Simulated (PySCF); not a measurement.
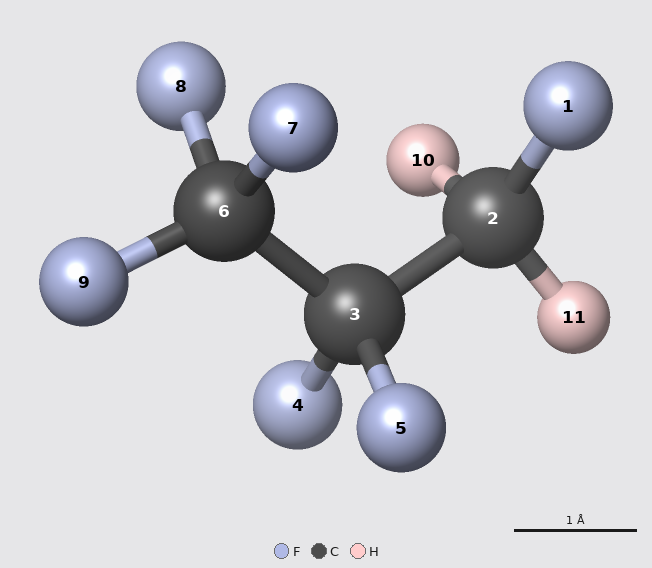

Orthographic view with a scale bar. Geometry: a frame of a GFN2-xTB molecular-dynamics simulation, not a minimum.

Give an XYZ file in the frame of the picture: x to the right, y up, z towards the viewer, origin at the mean of the atomic positions.

```xyz
11
C3H2F6
F    1.76   1.12   0.17
C    1.14   0.19  -0.66
C    0.00  -0.60  -0.05
F   -0.46  -1.35  -1.10
F    0.39  -1.53   0.89
C   -1.07   0.25   0.66
F   -0.50   0.94   1.67
F   -1.42   1.28  -0.16
F   -2.22  -0.33   1.00
H    0.57   0.67  -1.44
H    1.81  -0.63  -0.99
```

Cost: the PBE0/pcSseg-1 NMR shielding run behind this (11 atoms in its input) took 44 s of wall time on one thread (processor not recorded).
